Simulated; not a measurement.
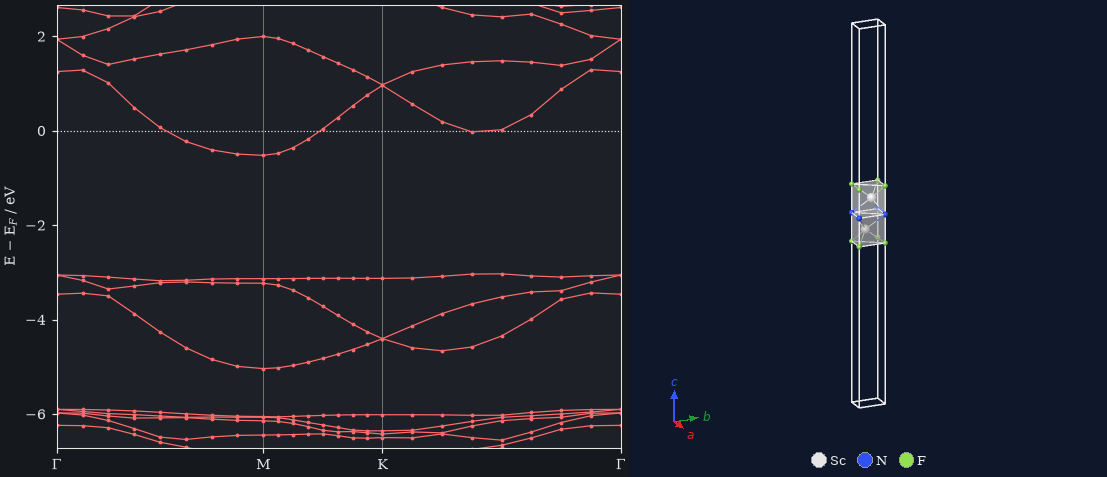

Band structure, beside the structure. Energies are counted from the Fermi level.

The material is Sc₂NF₂ (slab), 5 atoms in the cell, M2XT2-hcp type, in a field of 0.1 V/Å along the normal.

Computed with an electronic-structure code: DFT PBE+D3(BJ), scalar-relativistic, plane waves, PAW, no spin polarisation, 15×15×1 k mesh, Gaussian smearing of 0.1 eV.

> Metal, semiconductor or insulator?

A metal: 1 band crosses the Fermi level along this path.

> Which levels at M lie nearest to the Fermi level?

At M the nearest levels lie 0.52 eV below and 2.00 eV above the Fermi level.

The electron count is odd and the run has no spin polarisation, so a magnetic state may lie lower.

The PBE+D3(BJ) single point behind this (5 atoms in its input) needed 37 s of wall time on one thread (processor not recorded). The program was a development build.
